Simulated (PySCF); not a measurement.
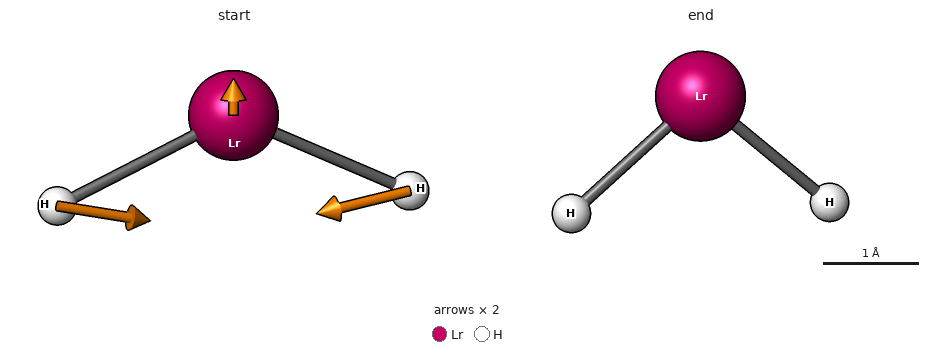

The structure of LrH$_{2}$ (charge +1) before (left) and after (right) a relaxation, at one scale. The orange arrows give the displacements, 2 times their true length.

The picture is a ball-and-stick view, seen at a tilt.

The calculation used PySCF, RKS PBE0, Lr Stuttgart RSC 1997 with ECP60, H def2-SVP; non-relativistic Hamiltonian with scalar-relativistic core potentials; density fitting.

The input:
```
mol = gto.M(atom='''
Lr     0.00000     0.00000    -0.00671
H      1.96610    -0.00000     0.87319
H     -1.96610     0.00000     0.87319''',
    basis={'Lr': 'Stuttgart RSC 1997', 'H': 'def2-SVP'},
    ecp={'Lr': 'Stuttgart RSC 1997'},
    charge=1, spin=0)
mf = dft.RKS(mol, xc='PBE0')
mf.grids.atom_grid = (50, 194)  # f atoms: at least (60, 302), unpruned
mf = mf.density_fit()  # Lr AutoAux, H def2-universal-JKFIT
mf.conv_tol = 1e-08; mf.max_cycle = 55
mf.kernel(dm0)
# quasi-Newton relaxation in Cartesian coordinates to a largest gradient under 0.00045 Eh/bohr, steps kept in the point group
```

Run as
```bash
OMP_NUM_THREADS=2 python run.py
```

Describe what moved and what it gained.

Answer. After 5 geometry steps the energy has fallen by 83.5 kJ/mol. Largest force component: 1.7 eV/Å at the start, 0.003 eV/Å at the end. The largest moves after the best rigid fit, 0.54 Å, are those of H2 and H3. By element the largest moves are H 0.54 Å, Lr 0.20 Å. Some distances before and after: Lr1–H2 2.154 → 1.865 Å. Among the angles between lasting bonds that change: H2–Lr1–H3 131.8° → 101.1°.

The PySCF run behind this (3 atoms in its input) took 14 s of wall time on 2 threads of Intel Xeon 6975P-C (Granite Rapids). The host was shared with other jobs.
